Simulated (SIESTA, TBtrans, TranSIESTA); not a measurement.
# Transport through 3 Ge atoms in a Mo chain (relaxed at zero bias, lead layers held), part 2 of 5

Aim: the current through 3 Ge atoms in a Mo chain (relaxed at zero bias, lead layers held) as the bias grows, with the potential solved under bias. The current runs along the third cell vector; the first and last atoms are layers of the leads.

SIESTA 5.4.2, TranSIESTA 5.4.2 and TBtrans 5.4.2; PBE, numerical atomic orbitals (SZP), PseudoDojo norm-conserving files converted to PSML; Green functions with half-infinite leads (the session's first sound run).

So far. Step 2 (Relaxation with the leads held): The path lists 8 of the run's 9 geometries; the energy of the last one is missing from the table. From the first geometry to the last the energy changes by -1.63 eV. Step 3 (One principal layer of the lead): SIESTA lists orbital radii in bohr. The longest on the lead's atoms, 7.78 bohr, is 4.12 Å, so two such orbitals overlap up to 8.23 Å; the nearest atoms of layers two apart are 11.25 Å apart.

### 4. Self-consistent junction, 0 V

This step: PBE, numerical atomic orbitals (SZP), PseudoDojo norm-conserving files converted to PSML; open system by non-equilibrium Green functions (TranSIESTA 5.4.2).

System of this step: 3 Ge atoms in a Mo chain as built, then relaxed. The cell holds 15 atoms: 12 Mo and 3 Ge. Cell: a = 9.000 Å, b = 9.000 Å, c = 34.023 Å, α = 90.0°, β = 90.0°, γ = 90.0°. Regions: left electrode layer, 4 atoms (4 Mo); scattering region, 7 atoms (4 Mo and 3 Ge); right electrode layer, 4 atoms (4 Mo). Vacuum lies along a and b. The structure's axis is c.

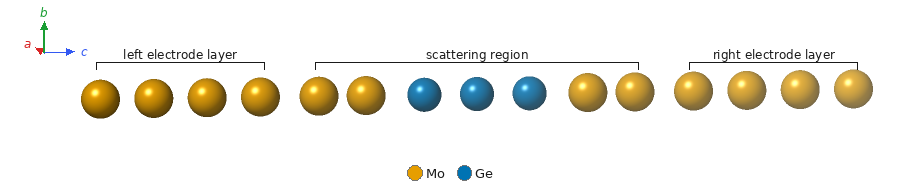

The cell of this step (molybdenum orange, germanium blue).

Now the junction itself. A periodic cycle gives a start, then the density is found from Green functions with open boundaries, summed on a complex contour that starts below the deepest valence shell.

The input, DEV.fdf:

```
SystemLabel DEV
NumberOfAtoms 15
NumberOfSpecies 2
%block ChemicalSpeciesLabel
  1 42 Mo
  2 32 Ge
%endblock ChemicalSpeciesLabel
LatticeConstant 1.0 Ang
%block LatticeVectors
  9.000000 0.000000 0.000000
  0.000000 9.000000 0.000000
  0.000000 0.000000 34.023000
%endblock LatticeVectors
AtomicCoordinatesFormat Ang
%block AtomicCoordinatesAndAtomicSpecies
  4.500000 4.500000 1.125000 1
  4.500000 4.500000 3.375000 1
  4.500000 4.500000 5.625000 1
  4.500000 4.500000 7.875000 1
  4.500000 4.500000 10.345305 1
  4.500000 4.500000 12.333654 1
  4.500000 4.500000 14.793521 2
  4.500000 4.500000 17.011525 2
  4.500000 4.500000 19.229517 2
  4.500000 4.500000 21.689342 1
  4.500000 4.500000 23.677713 1
  4.500000 4.500000 26.148000 1
  4.500000 4.500000 28.398000 1
  4.500000 4.500000 30.648000 1
  4.500000 4.500000 32.898000 1
%endblock AtomicCoordinatesAndAtomicSpecies
XC.Functional GGA
XC.Authors PBE
PAO.BasisSize SZP
PAO.EnergyShift 0.01 Ry
PAO.SplitNorm 0.15
Mesh.Cutoff 300 Ry
ElectronicTemperature 300 K
Spin non-polarized
MaxSCFIterations 200
SCF.MustConverge true
SCF.DM.Tolerance 0.002
SCF.H.Tolerance 0.03 eV
TS.SCF.DM.Tolerance 0.0001
TS.SCF.H.Tolerance 2.205e-04 Ry
SCF.Mixer.Method Pulay
SCF.Mixer.Weight 0.1
SCF.Mixer.History 10
WriteMullikenPop 1
%block kgrid.MonkhorstPack
  1 0 0 0.0
  0 1 0 0.0
  0 0 5 0.0
%endblock kgrid.MonkhorstPack
%block TS.Elecs
  Left
  Right
%endblock TS.Elecs
%block TS.Elec.Left
  HS ELEC.TSHS
  DM-init bulk
  chemical-potential Left
  semi-inf-direction -A3
  electrode-position 1
  bulk true
  Eta 0.0001 eV
  Out-of-core true
  tbt.Out-of-core false
%endblock TS.Elec.Left
%block TS.Elec.Right
  HS ELEC.TSHS
  DM-init bulk
  chemical-potential Right
  semi-inf-direction +A3
  electrode-position end -1
  bulk true
  Eta 0.0001 eV
  Out-of-core true
  tbt.Out-of-core false
%endblock TS.Elec.Right
%block TS.ChemPots
  Left
  Right
%endblock TS.ChemPots
%block TS.ChemPot.Left
  mu V/2
  contour.eq
    begin
      C-Left
      T-Left
    end
%endblock TS.ChemPot.Left
%block TS.Contour.C-Left
  part circle
  from -80.0 eV + V/2 to -10 kT + V/2
  points 40
  method g-legendre
%endblock TS.Contour.C-Left
%block TS.Contour.T-Left
  part tail
  from prev to inf
  points 10
  method g-fermi
%endblock TS.Contour.T-Left
%block TS.ChemPot.Right
  mu -V/2
  contour.eq
    begin
      C-Right
      T-Right
    end
%endblock TS.ChemPot.Right
%block TS.Contour.C-Right
  part circle
  from -80.0 eV - V/2 to -10 kT - V/2
  points 40
  method g-legendre
%endblock TS.Contour.C-Right
%block TS.Contour.T-Right
  part tail
  from prev to inf
  points 10
  method g-fermi
%endblock TS.Contour.T-Right
TS.Elecs.Neglect.Principal true
TS.Contours.Eq.Pole 2.5 eV
%block TS.Contours.nEq
  neq
%endblock TS.Contours.nEq
%block TS.Contour.nEq.neq
  part line
  from -|V|/2 - 5 kT to |V|/2 + 5 kT
  delta 0.02 eV
  method mid-rule
%endblock TS.Contour.nEq.neq
SaveElectrostaticPotential true
DM.UseSaveDM true
SolutionMethod transiesta
TS.Voltage 0 eV
TS.SCF.dQ.Converge false
TS.Contours.nEq.Eta 0.005 eV
```

The run is started by

```console
OMP_NUM_THREADS=1 mpirun -n 4 siesta DEV.fdf > main.scf0.out
```

The program printed:

```text
[set-up: chosen lines alone; mixer, timer, moment and ruler lines and repeats of a warning are left out throughout]
                           *  WELCOME TO SIESTA  *
reinit: Reading from file DEV.fdf
reinit: System Label: DEV
Semicore shell(s) with  8 electrons included in the valence for Mo
Semicore shell(s) with 10 electrons included in the valence for Ge
# WARNING: This information might be incomplete!
siesta: System type = chain
initatomlists: Number of atoms, orbitals, and projectors:     15   198   270
redata: Spin configuration                          = none
redata: Mesh Cutoff                                 =   300.0000 Ry
redata: Max. number of SCF Iter                     =      200
Total number of electrons:   210.000000
siesta: k-grid: Number of k-points = 3
ts: Voltage                                         =    0.0000 Volts
ts: Electronic temperature                          =  300.000000 K
ts: Solution method                                 =    BTD
ts:           >> Electrodes <<
ts: >> Left
ts:   Semi-infinite direction for electrode         = negative wrt. E3
ts:   Chemical shift                                =    0.000000 eV
ts:   Electronic temperature                        =  300.000000 K
ts:   Bulk H, S in electrode region                 =    T
ts: >> Right
ts:   Semi-infinite direction for electrode         = positive wrt. E3
ts:   Chemical shift                                =    0.000000 eV
ts:   Electronic temperature                        =  300.000000 K
ts:   Bulk H, S in electrode region                 =    T
ts:            >> Residual contour <<
ts:    Number of poles                              =   16
ts:          >> Equilibrium contour <<
 Left principal cell is perfect!
 Right principal cell is perfect!
Attempting to read DM, EDM from TSDE file... Failed...
Attempting to read DM from file... Failed...
transiesta: Initialization run using siesta
InitMesh: MESH = 96 x 96 x 360 = 3317760
InitMesh: Mesh cutoff (required, used) =   300.000   309.430 Ry
[...]
iscf     Eharris(eV)        E_KS(eV)     FreeEng(eV)     dDmax    Ef(eV) dHmax(eV)
   scf:    1   -29919.425983   -30085.738789   -30085.796341  0.864811 -1.994542 36.740710
   scf:    2   -27342.026257   -29324.244859   -29324.318269  0.909691 -1.627785154.570721
   scf:    3   -29988.369394   -30123.887713   -30123.940183  0.945062 -2.577827 15.877904
   scf:    4   -30051.802491   -30131.628540   -30131.686389  0.638661 -2.526318 25.479425
   scf:    5   -30075.158239   -30119.619533   -30119.707476  0.390873 -2.847291 32.966233
   scf:    6   -30148.098052   -30137.038390   -30137.136024  0.228094 -2.957322 24.971168
   scf:    7   -30079.775740   -30135.549872   -30135.610665  0.545557 -3.772365 19.369518
   scf:    8   -30106.597760   -30145.486339   -30145.579433  0.531922 -3.867501 16.883494
   scf:    9   -30140.562933   -30143.874402   -30143.953192  0.109779 -3.936931 18.026295
   scf:   10   -30146.891254   -30145.578793   -30145.658624  0.070504 -3.982834 16.870657
   scf:   11   -30077.802816   -30137.368538   -30137.412318  0.478863 -4.126653 22.621156
   scf:   12   -30147.986583   -30154.420537   -30154.529540  0.357630 -4.063181  4.130404
[... 163 further cycles ...]
ts-scf:  153   -36880.999256   -36881.301710   -36881.301710  0.004870 -4.017574  0.273630
ts-q:         D        E1        C1        E2        C2         dQ
ts-q:   100.666    55.163    -1.057    55.163    -1.064 -0.292E+00
ts-scf:  154   -36881.477098   -36881.389295   -36881.389295  0.003611 -4.017574  0.191893
ts-q:   100.675    55.163    -1.062    55.163    -1.068 -0.293E+00
ts-scf:  155   -36881.127556   -36881.258634   -36881.258634  0.002029 -4.017574  0.181849
ts-q:   100.673    55.163    -1.063    55.163    -1.066 -0.293E+00
ts-scf:  156   -36881.328606   -36881.293629   -36881.293629  0.000546 -4.017574  0.157158
ts-q:   100.686    55.163    -1.065    55.163    -1.062 -0.278E+00
ts-scf:  157   -36881.704149   -36881.497046   -36881.497046  0.002052 -4.017574  0.041518
ts-q:   100.686    55.163    -1.065    55.163    -1.061 -0.277E+00
ts-scf:  158   -36881.628915   -36881.562776   -36881.562776  0.001022 -4.017574  0.025972
ts-q:   100.678    55.163    -1.063    55.163    -1.062 -0.284E+00
ts-scf:  159   -36881.295156   -36881.430091   -36881.430091  0.001405 -4.017574  0.033205
ts-q:   100.678    55.163    -1.063    55.163    -1.062 -0.284E+00
ts-scf:  160   -36881.424232   -36881.427138   -36881.427138  0.000331 -4.017574  0.026580
ts-q:   100.682    55.163    -1.064    55.163    -1.063 -0.282E+00
ts-scf:  161   -36881.455358   -36881.440984   -36881.440984  0.001206 -4.017574  0.009449
ts-q:   100.684    55.163    -1.064    55.163    -1.064 -0.282E+00
ts-scf:  162   -36881.432302   -36881.436565   -36881.436565  0.000481 -4.017574  0.004496
ts-q:   100.685    55.163    -1.064    55.163    -1.064 -0.281E+00
ts-scf:  163   -36881.456452   -36881.446440   -36881.446440  0.000156 -4.017574  0.000841
ts-q:   100.685    55.163    -1.064    55.163    -1.064 -0.281E+00
ts-scf:  164   -36881.452149   -36881.449286   -36881.449286  0.000042 -4.017574  0.001075
SCF Convergence by DM+H criterion
max |DM_out - DM_in|         :     0.0000421410
max |H_out - H_in|      (eV) :     0.0010747566
     Q(TS) - Q(dev)          :    -0.2810596399
SCF cycle converged after 164 iterations
[...]
siesta: E_KS(eV) =           -30129.8705
[...]
Max   24.891443    constrained
[...]
Max   24.891443    constrained
[...]
transiesta: Charge distribution, target =    210.00000
Total charge                  [Q]  :    209.71894
Device                        [D]  :    100.68466
Left                          [E1] :    55.16263
Left                 / device [C1] :    -1.06422
Right                         [E2] :    55.16263
Right                / device [C2] :    -1.06414
Other                         [O]  :      0.83737
Excess charge                [dQ]  : -2.81060E-01
[...]
siesta: Final energy (eV):
siesta:  Band Struct. =   -5771.402351
siesta:       Kinetic =   12949.347961
siesta:       Hartree =   23492.882453
siesta:         Edftu =       0.000000
siesta:       Eso     =       0.000000
siesta:    Ext. field =       0.000000
siesta:         Exch. =   -4796.847148
siesta:         Corr. =    -332.249983
siesta:     Bulk bias =       0.000000
siesta:   Exch.-corr. =   -5129.097130
siesta:  Ion-electron =  -61054.611482
siesta:       Ion-ion =    -388.392296
siesta:       Ekinion =       0.000000
siesta: D3 dispersion =       0.000000
siesta:         Total =  -30129.870496
ts:         E-dN  =       0.000000
ts:     Band Stru =   -2567.962906
ts:       Kinetic =    8037.540857
ts:      Ion-elec =  -62894.383169
ts:         Total =  -36881.449286
siesta:         Fermi =      -4.017574
siesta: Atomic forces (eV/Ang):
siesta:      1    0.000000   -0.000000    0.015402
siesta:      2    0.000000   -0.000000   -0.021445
siesta:      3    0.000000    0.000000   -4.646568
siesta:      4   -0.000000    0.000000  -23.690214
siesta:      5   -0.000000   -0.000000   24.890999
siesta:      6    0.000000    0.000000    3.294964
siesta:      7    0.000000   -0.000000   -1.831426
siesta:      8    0.000000   -0.000000    0.000007
siesta:      9   -0.000000   -0.000000    1.831195
siesta:     10   -0.000000   -0.000000   -3.293107
siesta:     11    0.000000   -0.000000  -24.891443
siesta:     12    0.000000   -0.000000   23.689491
siesta:     13   -0.000000   -0.000000    4.646440
siesta:     14    0.000000    0.000000    0.021423
siesta:     15   -0.000000   -0.000000   -0.015416
siesta: ----------------------------------------
siesta:    Tot    0.000000   -0.000000    0.000303
[...]
WARNING: BASIS_ENTHALPY and BASIS_HARRIS_ENTHALPY files are deprecated. They will be removed in future releases.
[...]
Mulliken Atomic Populations:
Atom #   charge [q] valence [e]  Species
     1    -0.000000   14.000000  Mo
     2     0.000148   13.999852  Mo
     3     0.106992   13.893008  Mo
     4     0.843653   13.156347  Mo
     5    -0.981051   14.981051  Mo
     6     0.257197   13.742803  Mo
     7    -0.067433   14.067433  Ge
     8    -0.037954   14.037954  Ge
     9    -0.067429   14.067429  Ge
    10     0.257149   13.742851  Mo
    11    -0.980967   14.980967  Mo
    12     0.843620   13.156380  Mo
    13     0.106986   13.893014  Mo
    14     0.000148   13.999852  Mo
    15     0.000000   14.000000  Mo
--------------------
 Total     0.281060
[...]
dhscf: Vacuum level (max, mean) =    0.607391   -0.086480 eV
[...]
Job completed
Job completed
```

Run time: 2.5 min. Hardware: 4 MPI ranks of Arm Neoverse V1, shared host; peak memory 1.2 GiB.

Numbers from this step:

```
orbitals                         : 198
excess charge of the open region : -0.281 e
```

The open region is not held to a fixed charge; it ends 0.28 electron under neutrality, which is much: levels can be shifted. The largest force on an atom between the electrode layers and over 3 Å from them is 3.3 eV/Å.

### 5. Transmission at zero bias

This step: PBE, numerical atomic orbitals (SZP), PseudoDojo norm-conserving files converted to PSML; open system by non-equilibrium Green functions (TBtrans 5.4.2).

T(E) comes from the Green function of the saved Hamiltonian with both leads attached, energy by energy.

The input, TBT.fdf:

```
TS.Voltage 0 eV
%block TBT.k
  1 0 0 0.0
  0 1 0 0.0
  0 0 1 0.0
%endblock TBT.k
%block TBT.Contour.line
  from -2.0125 eV to 2.0125 eV
  delta 0.025 eV
  method mid-rule
%endblock TBT.Contour.line
TBT.T.Bulk true
TBT.DOS.Gf true
TBT.T.Eig 3
TBT.Elecs.Eta 0.0001 eV
TBT.DOS.A true
TBT.Current.Orb true
%include DEV.fdf
```

The run is started by

```console
OMP_NUM_THREADS=1 mpirun -n 4 tbtrans TBT.fdf > main.tbt0.out
```

The program printed:

```text
[set-up: chosen lines alone; mixer, timer, moment and ruler lines and repeats of a warning are left out throughout]
                           *  WELCOME TO TBtrans  *
reinit: Reading from file TBT.fdf
reinit: System Label: DEV
tbt: Number of transport k-points = 1
tbt: Electronic temperature (reference)             =  300.0000 K
tbt: No applied bias
tbt:           >> Electrodes <<
tbt: >> Left
tbt:   Chemical shift                               =    0.000000 eV
tbt:   Electronic temperature                       =  300.000000 K
tbt:   Electrode self-energy imaginary Eta          =  0.1000E-03 eV
tbt: >> Right
tbt:   Chemical shift                               =    0.000000 eV
tbt:   Electronic temperature                       =  300.000000 K
tbt:   Electrode self-energy imaginary Eta          =  0.1000E-03 eV
ts:              >> TBtrans contour <<
 Left principal cell is perfect!
 Right principal cell is perfect!
Region (7): [A]-device
  [ 5 -- 11 ]
  [ 1 -- 4 ]
  [ 5 -- 7 ]
  [ 12 -- 15 ]
  [ 9 -- 11 ]
Region (3): [TRI] device region
tbt: [memory] sum of electrode and sparse: 764.102 kB
tbt: Estimated file size of DEV.TBT.nc: 4.066 MB
[...]
Currents (ensure entire Fermi function window):
Left -> Right, V [V] / I [A]:  0.00000     V /  0.00000     A
Left -> Right, V [V] / P [W]:  0.00000     V /  0.00000     W
```

The job ended after 1.4 s (4 MPI ranks; peak memory 0.2 GiB).

Numbers from this step:

- transmission at the Fermi level: 2.005
- open channels of the lead: 5.997
- conductance: 1.981 G₀
- thermopower: -8.486 μV/K

One spin. Table of transmission by energy, zero at the Fermi level:

| energy (eV) | transmission |
| --- | --- |
| -2.0000 | 0.0223 |
| -1.7500 | 0.0708 |
| -1.5000 | 0.191 |
| -1.2500 | 1.53 |
| -1.2000 | 2.07 |
| -1.0000 | 0.739 |
| -0.7500 | 0.494 |
| -0.5000 | 0.630 |
| -0.2500 | 1.14 |
| 0.0000 | 2.00 |
| 0.1000 | 2.13 |
| 0.2500 | 1.92 |
| 0.5000 | 1.57 |
| 0.7500 | 1.68 |
| 1.0000 | 1.18 |
| 1.2500 | 1.00 |
| 1.5000 | 1.26 |
| 1.7500 | 2.03 |
| 1.8000 | 2.89 |
| 2.0000 | 0.862 |

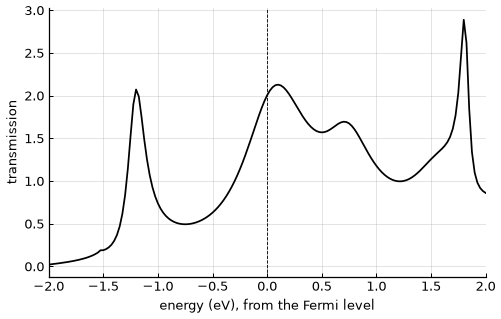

Transmission, plotted against energy.

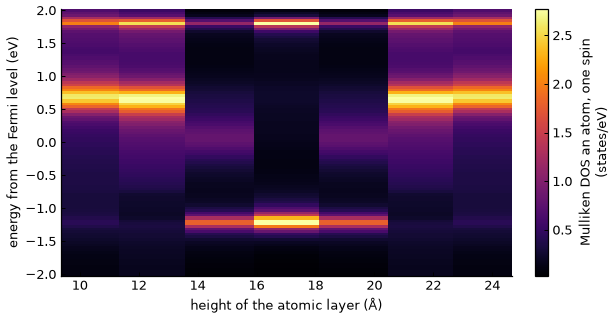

Mulliken DOS an atom, one spin over height of the atomic layer and energy from the Fermi level.

One spin. Table of open channels of the lead by energy, zero at the Fermi level:

```csv
energy (eV),open channels of the lead
-2.0000,3.00
-1.7500,3.00
-1.5000,4.00
-1.2500,4.00
-1.0000,4.00
-0.7500,5.99
-0.5000,6.00
-0.2500,6.00
0.0000,6.00
0.2500,6.00
0.5000,6.00
0.7500,6.00
1.0000,6.00
1.2500,6.00
1.5000,4.00
1.7500,4.00
2.0000,4.00
```

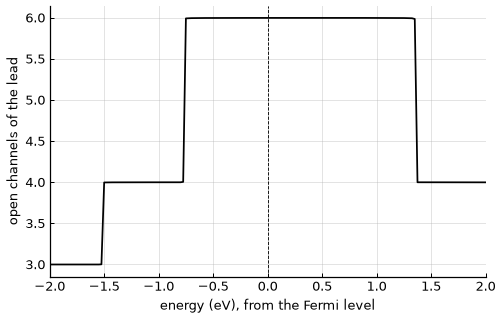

Open channels of the lead, plotted against energy.

The density of states, device has structure finer than the step of the table below, so its rows give means over 0.25 eV, whole bins alone (the curve runs from -2 to 2 eV). Peaks (eV: height): -1.250: 15.0, 0.675: 11.7, 1.800: 14.2.

One spin; device region. The density of states, device by energy, zero at the Fermi level; means over each step:

```
energy (eV)  density of states, device (states/eV)
      -1.75                                  0.901
      -1.50                                   1.72
      -1.25                                   6.64
      -1.00                                   2.73
      -0.75                                   1.88
      -0.50                                   2.26
      -0.25                                   2.97
       0.00                                   3.99
       0.25                                   4.71
       0.50                                   8.04
       0.75                                   9.77
       1.00                                   4.55
       1.25                                   3.03
       1.50                                   3.28
       1.75                                   8.10
```

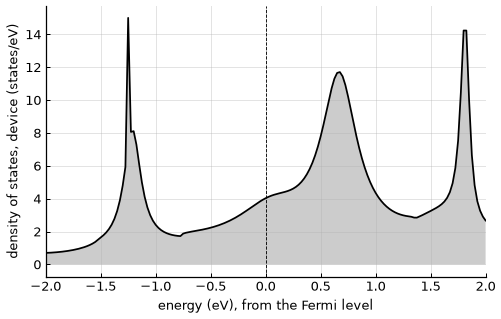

Density of states, device against energy.

Eigenchannel transmission against energy, zero at the Fermi level:

```
energy (eV)  channel 1  channel 2  channel 3
    -2.0000     0.0203    0.00102    0.00102
    -1.7500     0.0613    0.00477    0.00477
    -1.5000      0.121     0.0346     0.0346
    -1.2500      0.727      0.727     0.0815
    -1.0000      0.338      0.338     0.0627
    -0.7500      0.219      0.219     0.0559
    -0.5000      0.286      0.286     0.0581
    -0.2500      0.533      0.533     0.0712
     0.0000      0.950      0.950      0.106
     0.2500      0.859      0.859      0.201
     0.5000      0.531      0.531      0.508
     0.7500      0.999      0.338      0.338
     1.0000      0.718      0.231      0.231
     1.2500      0.662      0.170      0.170
     1.5000      0.938      0.159      0.159
     1.7500      0.947      0.543      0.543
     2.0000      0.840     0.0105     0.0105
```

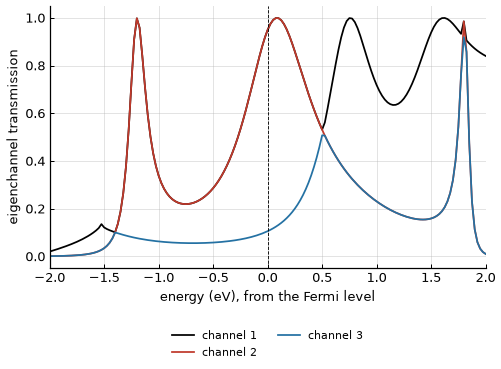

Eigenchannel transmission against energy.

The conductance is 1.98 G0. The largest eigenchannels at the Fermi level pass 0.95, 0.95 and 0.11. By hand: With G0 = 2e²/h = 77.48 µS, G = 1.98 × 77.48 µS = 153 µS, a resistance of 6.51 kΩ. Mott's formula S = −(π²k²T/3e) d ln T/dE has the factor 7.33 µV/K × eV at 300 K; T(−0.05 eV) = 1.857 and T(+0.05 eV) = 2.099 give a slope of 1.23 per eV and S ≈ -9.00 µV/K, against -8.49 from the full integral. The shot noise follows from the channels: F = ΣT(1 − T)/ΣT = 0.190 / 2.00 = 0.095.

[end of part 2 of 5]

[Logs are printed without paths, hosts, clocks, repeated set-up lines and the standing remarks that a program may print on its own settings, such as how far it seeks lower states.]

[Hosts, paths, dates, database ids (printed as entryN), source tags and the programs' standing remarks are cut or masked in the printed files.]

[The hand estimate by Mott's formula is printed only where it lies within 25 % of the full integral.]
